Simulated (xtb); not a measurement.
Run report: CH₄ClFOSn (charge −1), property calculation

- system: CH₄ClFOSn, charge −1, multiplicity 2
- method: GFN1-xTB (xtb 6.7.1 later snapshot)

The geometry was optimised with GFN2-xTB.

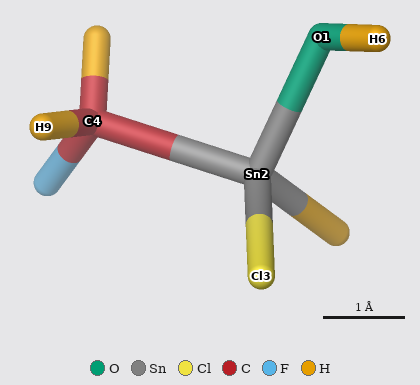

The input geometry (stick view, seen at a tilt; atoms are numbered from 1 in the order of the input). Sticks mark near contacts. Bond lengths as drawn: Cl–Sn 2.31 Å, C–F 1.36 Å, C–H 1.09 Å, C–Sn 2.22 Å, H–O 0.96 Å, H–Sn 1.73 Å and O–Sn 1.97 Å.

The input (coord)
```
$coord angs
     0.7056980     1.8591700    -0.2630340  O
     0.8231350    -0.0989020    -0.0361810  Sn
     1.6896410    -0.3507210     2.0887110  Cl
    -1.3286160    -0.6514540    -0.1519780  C
    -1.5245740    -1.8949630    -0.6554910  F
     1.3755330     2.3951380     0.1580270  H
     1.9125820    -0.7468350    -1.2159920  H
    -1.8290660     0.0653080    -0.8011080  H
    -1.7360310    -0.6228420     0.8598460  H
$end
```

File xcontrol
```
$scc
   temp=1000
$end
```

Command:
```bash
xtb coord --vfukui --json -c -1 -u 1 --input xcontrol --gfn 1 > xtb.out 2> xtb.err
```

Log
```
* xtb version 6.7.1
   ID    Z sym.   atoms
    1    8 O      1
    2   50 Sn     2
    3   17 Cl     3
    4    6 C      4
    5    9 F      5
    6    1 H      6-9

           -------------------------------------------------
          |                Calculation Setup                |
           -------------------------------------------------

          program call               : xtb coord --vfukui --json -c -1 -u 1 --input xcontrol --gfn 1
          coordinate file            : coord
          omp threads                :                     1

           -------------------------------------------------
          |                 G F N 1 - x T B                 |
           -------------------------------------------------

      * Hamiltonian:
        H0-scaling (s, p, d)           1.850000    2.250000    2.000000
        zeta-weighting                 0.000000
      * Dispersion:
        s8                             2.400000
        a1                             0.630000
        a2                             5.000000
        s9                             0.000000
      * Repulsion:
        kExp                           1.500000
        rExp                           1.000000
      * Coulomb:
        alpha                          2.000000
        third order                    atomic
        anisotropic                    false
      * Halogen bond correction:
        rad-scale                      1.300000
        damping                        0.440000

          ...................................................
          :                      SETUP                      :
          :.................................................:
          :  # basis functions                  40          :
          :  # atomic orbitals                  38          :
          :  # shells                           20          :
          :  # electrons                        33          :
          :  # halogen bonds                     1          :
          :  max. iterations                   250          :
          :  Hamiltonian                  GFN1-xTB          :
          :  restarted?                      false          :
          :  GBSA solvation                  false          :
          :  PC potential                    false          :
          :  electronic temp.         1000.0000000     K    :
          :  accuracy                    1.0000000          :
          :  -> integral cutoff          0.2500000E+02      :
          :  -> integral neglect         0.1000000E-07      :
          :  -> SCF convergence          0.1000000E-05 Eh   :
          :  -> wf. convergence          0.2000000E-04 e    :
          :  Broyden damping             0.4000000          :
          :  net charge                         -1          :
          :  unpaired electrons                  1          :
          ...................................................

 iter      E             dE          RMSdq      gap      omega  full diag
   1    -21.0568735 -0.210569E+02  0.537E+00    1.76       0.0  T
   2    -21.1237986 -0.669250E-01  0.346E+00    2.67       1.0  T
   3    -21.1244499 -0.651311E-03  0.122E+00    2.59       1.0  T
   4    -21.1246542 -0.204290E-03  0.828E-02    2.62       1.0  T
   5    -21.1246868 -0.326301E-04  0.121E-02    2.61       2.8  T
   6    -21.1246875 -0.664747E-06  0.357E-03    2.62       9.3  T
   7    -21.1246875 -0.442370E-07  0.898E-04    2.62      37.1  T
   8    -21.1246875 -0.599162E-09  0.406E-04    2.62      82.1  T
   9    -21.1246875 -0.608040E-09  0.597E-05    2.62     558.5  T
  10    -21.1246875 -0.129354E-10  0.574E-06    2.62    5805.0  T

   *** convergence criteria satisfied after 10 iterations ***

         #    Occupation            Energy/Eh            Energy/eV
      -------------------------------------------------------------
         1        2.0000           -0.7526455             -20.4805
       ...           ...                  ...                  ...
        11        2.0000           -0.3176279              -8.6431
        12        2.0000           -0.3097702              -8.4293
        13        2.0000           -0.3070299              -8.3547
        14        2.0000           -0.2992663              -8.1435
        15        2.0000           -0.2967343              -8.0746
        16        2.0000           -0.2520408              -6.8584
        17        1.0000           -0.0877797              -2.3886 (HOMO)
        18        0.0000            0.0083589               0.2275 (LUMO)
        19                          0.0226111               0.6153
        20                          0.0490217               1.3339
        21                          0.0916352               2.4935
        22                          0.0957490               2.6055
       ...                                ...                  ...
        38                          1.2044446              32.7746
      -------------------------------------------------------------
                  HL-Gap            0.0961386 Eh            2.6161 eV
             Fermi-level           -0.1048191 Eh           -2.8523 eV

 SCC (total)                   0 d,  0 h,  0 min,  0.006 sec
 SCC setup                      ...        0 min,  0.000 sec (  1.248%)
 Dispersion                     ...        0 min,  0.000 sec (  0.485%)
 classical contributions        ...        0 min,  0.000 sec (  0.137%)
 integral evaluation            ...        0 min,  0.001 sec ( 22.224%)
 iterations                     ...        0 min,  0.002 sec ( 37.584%)
 molecular gradient             ...        0 min,  0.002 sec ( 35.858%)
 printout                       ...        0 min,  0.000 sec (  2.292%)

         :::::::::::::::::::::::::::::::::::::::::::::::::::::
         ::                     SUMMARY                     ::
         :::::::::::::::::::::::::::::::::::::::::::::::::::::
         :: total energy             -21.054687606629 Eh    ::
         :: gradient norm              0.125881930166 Eh/a0 ::
         :: HOMO-LUMO gap              2.616065291510 eV    ::
         ::.................................................::
         :: SCC energy               -21.124687497013 Eh    ::
         :: -> electrostatic           0.164474076508 Eh    ::
         :: repulsion energy           0.072911160155 Eh    ::
         :: dispersion energy         -0.002911269771 Eh    ::
         :: halogen bond corr.         0.000000000000 Eh    ::
         :: add. restraining           0.000000000000 Eh    ::
         :: total charge              -1.000000000000 e     ::
         :::::::::::::::::::::::::::::::::::::::::::::::::::::

Fukui index Calculation

Run single point for reduced species

 iter      E             dE          RMSdq      gap      omega  full diag
   1    -21.1008122 -0.211008E+02  0.126E+00    2.62       0.0  T
   2    -21.1106926 -0.988036E-02  0.718E-01    2.49       1.0  T
   3    -21.1115458 -0.853216E-03  0.464E-01    2.50       1.0  T
   4    -21.1117155 -0.169746E-03  0.937E-02    2.53       1.0  T
   5    -21.1117304 -0.148071E-04  0.253E-02    2.53       1.3  T
   6    -21.1117308 -0.433283E-06  0.488E-03    2.53       6.8  T
   7    -21.1117308 -0.169355E-07  0.111E-03    2.53      30.0  T
   8    -21.1117308 -0.280229E-08  0.150E-04    2.53     221.9  T
   9    -21.1117308 -0.332285E-10  0.739E-05    2.53     450.8  T
     SCC iter.                  ...        0 min,  0.002 sec
     gradient                   ...        0 min,  0.002 sec

Run single point for oxidized species

 iter      E             dE          RMSdq      gap      omega  full diag
   1    -20.9224635 -0.209225E+02  0.126E+00    4.47       0.0  T
   2    -20.9349658 -0.125023E-01  0.919E-01    4.50       1.0  T
   3    -20.9358221 -0.856334E-03  0.642E-01    4.47       1.0  T
   4    -20.9358061  0.159862E-04  0.194E-01    4.45       1.0  T
   5    -20.9359311 -0.125007E-03  0.277E-02    4.44       1.2  T
   6    -20.9359341 -0.300030E-05  0.183E-02    4.44       1.8  T
   7    -20.9359351 -0.983751E-06  0.421E-03    4.44       7.9  T
   8    -20.9359352 -0.370429E-07  0.152E-03    4.44      21.9  T
   9    -20.9359352 -0.878228E-08  0.586E-04    4.44      56.9  T
  10    -20.9359352 -0.149004E-08  0.287E-05    4.44    1162.5  T
  11    -20.9359352 -0.165912E-11  0.193E-05    4.44    1729.6  T
     SCC iter.                  ...        0 min,  0.002 sec
     gradient                   ...        0 min,  0.002 sec

Fukui functions:
     #        f(+)     f(-)     f(0)
     1O       0.064    0.069    0.066
     2Sn      0.043    0.027    0.035
     3Cl      0.313    0.343    0.328
     4C       0.121    0.105    0.113
     5F       0.063    0.064    0.064
     6H       0.077    0.064    0.071
     7H       0.192    0.196    0.194
     8H       0.065    0.068    0.066
     9H       0.063    0.064    0.063

           -------------------------------------------------
          |                Property Printout                |
           -------------------------------------------------

    * Orbital Energies and Occupations

         #    Occupation            Energy/Eh            Energy/eV
      -------------------------------------------------------------
         1        2.0000           -0.7526455             -20.4805
       ...           ...                  ...                  ...
         5        2.0000           -0.4543706             -12.3641
         6        2.0000           -0.3993086             -10.8657
         7        2.0000           -0.3937557             -10.7146
         8        2.0000           -0.3843587             -10.4589
         9        2.0000           -0.3715894             -10.1115
        10        2.0000           -0.3252904              -8.8516
        11        2.0000           -0.3176279              -8.6431
        12        2.0000           -0.3097702              -8.4293
        13        2.0000           -0.3070299              -8.3547
        14        2.0000           -0.2992663              -8.1435
        15        2.0000           -0.2967343              -8.0746
        16        2.0000           -0.2520408              -6.8584
        17        1.0000           -0.0877797              -2.3886 (HOMO)
        18        0.0000            0.0083589               0.2275 (LUMO)
        19                          0.0226111               0.6153
        20                          0.0490217               1.3339
        21                          0.0916352               2.4935
        22                          0.0957490               2.6055
        23                          0.1106718               3.0115
        24                          0.1238436               3.3700
        25                          0.1596168               4.3434
        26                          0.1624481               4.4204
        27                          0.1655591               4.5051
        28                          0.1750028               4.7621
       ...                                ...                  ...
        38                          1.2044446              32.7746
      -------------------------------------------------------------
                  HL-Gap            0.0961386 Eh            2.6161 eV
             Fermi-level           -0.1048191 Eh           -2.8523 eV

  Mulliken/CM5 charges         n(s)   n(p)   n(d)
     1     -0.66691 -0.88660   1.710  4.957  0.000
     2      0.32366  0.32842   1.932  1.438  0.307
     3     -0.50241 -0.50912   1.946  5.518  0.039
     4      0.08217  0.00030   1.070  2.848  0.000
     5     -0.32930 -0.35904   1.830  5.500  0.000
     6      0.27631  0.45117   0.724  0.000  0.000
     7     -0.13986 -0.09466   1.140  0.000  0.000
     8     -0.01967  0.03725   1.020  0.000  0.000
     9     -0.02399  0.03229   1.024  0.000  0.000

Wiberg/Mayer (AO) data.
largest (>0.10) Wiberg bond orders for each atom

 ---------------------------------------------------------------------------
     #   Z sym  total        # sym  WBO       # sym  WBO       # sym  WBO
 ---------------------------------------------------------------------------
     1   8      1.954 --     6      0.912     2      0.891
     2  50      2.801 --     1      0.891     3      0.711     7      0.690
                             4      0.507
     3  17      0.945 --     2      0.711
     4   6      3.658 --     9      0.993     8      0.992     5      0.899
                             2      0.507     7      0.119
     5   9      0.972 --     4      0.899
     6   1      0.953 --     1      0.912
     7   1      0.960 --     2      0.690     4      0.119
     8   1      1.026 --     4      0.992
     9   1      1.036 --     4      0.993
 ---------------------------------------------------------------------------

Topologies differ in total number of bonds
Writing topology from bond orders to xtbtopo.mol

 dipole moment from electron density (au)
     X       Y       Z
  -1.2577   0.4916  -1.0892  total (Debye):    4.410

           -------------------------------------------------
          | TOTAL ENERGY              -21.054687606629 Eh   |
          | GRADIENT NORM               0.125881930166 Eh/α |
          | HOMO-LUMO GAP               2.616065291510 eV   |
           -------------------------------------------------

------------------------------------------------------------------------
------------------------------------------------------------------------
 total:
 *  cpu-time:     0 d,  0 h,  0 min,  0.022 sec
 * ratio c/w:     1.000 speedup
 SCF:
 *  cpu-time:     0 d,  0 h,  0 min,  0.006 sec
 * ratio c/w:     1.000 speedup
```

Standard error
```
normal termination of xtb
```

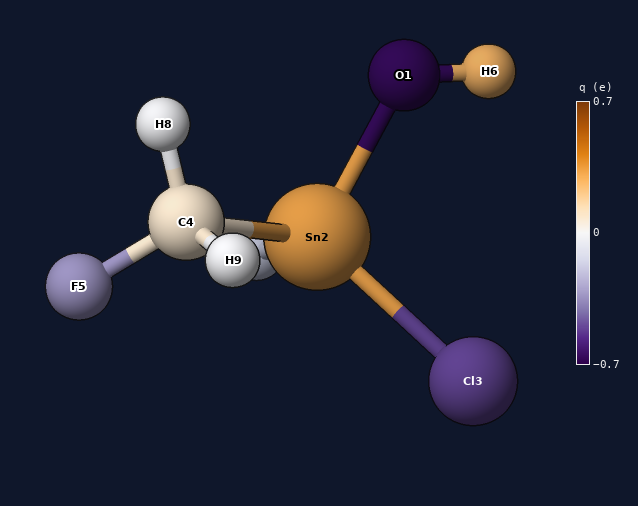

Mulliken charges, as the colour of each atom (ball-and-stick view, seen at a tilt; atoms are numbered from 1 in the order of the input). By element: O −0.67, Sn +0.32, Cl −0.50, C +0.08, F −0.33 and H −0.14 to +0.28 e.

Summary

- outcome: converged
- electrons treated: 33
- total energy: −21.054688 hartree
- dispersion energy: −0.002911 hartree
- basis functions: 40
- hardware: 1 thread of Arm Neoverse V2, 24 GiB of memory available, shared host
- peak memory: 0.077 GiB

Remarks

Settings chosen away from the usual ones: method = gfn1-xtb; task = vfukui; x = {"etemp": 1000}; geo = {"prev": 1}; partner = anion.
